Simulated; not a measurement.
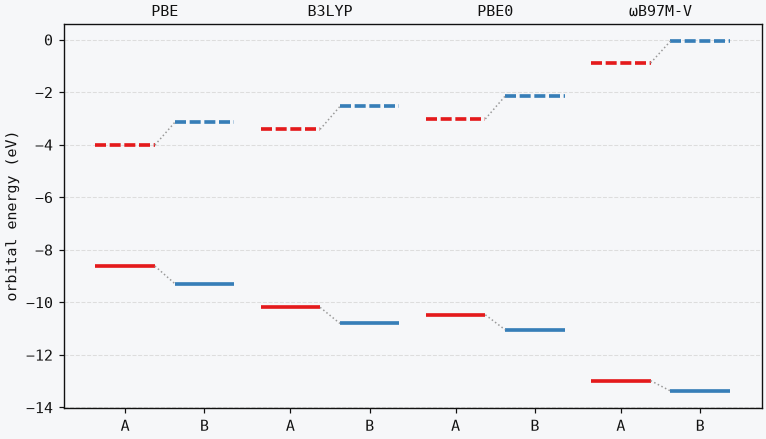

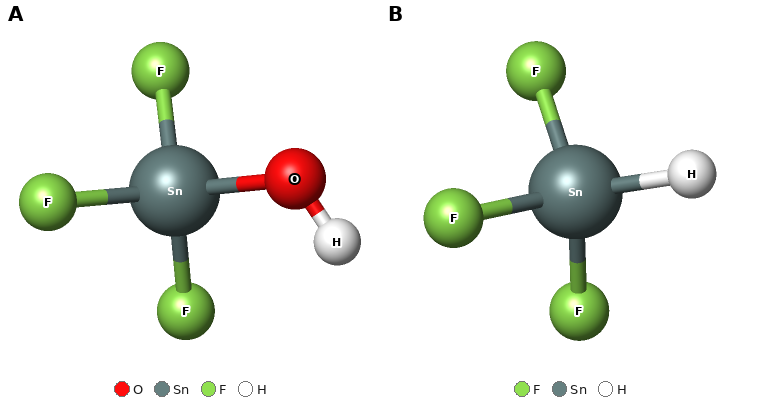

One change: A, SnHOF₃ (SMILES [OH][Sn]([F])([F])[F]), becomes B, SnHF₃ (SMILES [F][SnH]([F])[F]). OH on Sn is replaced by H. HOMO (solid) and LUMO (dashed) computed in def2-TZVPP at PBE0-D4/def2-TZVP geometries, both minima by their frequencies, gas phase.

Question: What does the change do to HOMO and LUMO?

Answer: PBE: the HOMO falls by 0.67 eV, the LUMO rises by 0.86 eV, and the separation goes from 4.60 to 6.13 eV. B3LYP: the HOMO falls by 0.62 eV, the LUMO rises by 0.87 eV, and the separation goes from 6.78 to 8.26 eV. PBE0: the HOMO falls by 0.57 eV, the LUMO rises by 0.87 eV, and the separation goes from 7.46 to 8.90 eV. ωB97M-V: the HOMO falls by 0.39 eV, the LUMO rises by 0.83 eV, and the separation goes from 12.09 to 13.32 eV.

Question: Do the functionals agree on the effect?

Answer: They agree on the direction for both levels; the HOMO shift lies between −0.67 and −0.39 eV and the LUMO shift between 0.83 and 0.87 eV, while the separations themselves differ by up to 7.5 eV between functionals.

Known limits of this run: core potentials past krypton; spin-orbit coupling is left out, and with Sn it can shift these values.
